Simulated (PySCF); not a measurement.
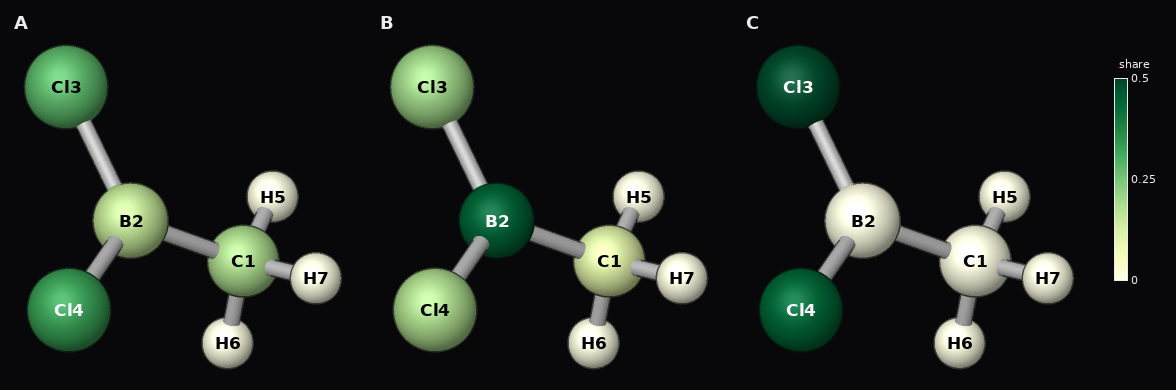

Each panel colours the atoms by their Löwdin share in one orbital (up to four of the largest shares; other atoms are shown as zero). The geometry was computed by an optimisation with GFN2-xTB. No frequency run is at hand to confirm it as a minimum. Computed with ωB97X-D/def2-SVPD (PySCF 2.14.0).

The panels show the HOMO−1, HOMO, LUMO, in some order. Which is which?

A: HOMO−1, −11.04 eV; Cl4 0.33, Cl3 0.28, C1 0.19, B2 0.15
B: LUMO, 0.59 eV; B2 0.45, Cl3 0.20, Cl4 0.18, C1 0.11
C: HOMO, −10.93 eV; Cl3 0.49, Cl4 0.44

The geometry is semi-empirical. Around B such bond lengths and angles can be off by a tenth of an ångström or more and by several degrees, and values that hang on the shape move with them.

The TDDFT wB97X-D/def2-SVPD run behind this (7 atoms in its input) took 7.1 s on one thread (processor not recorded).
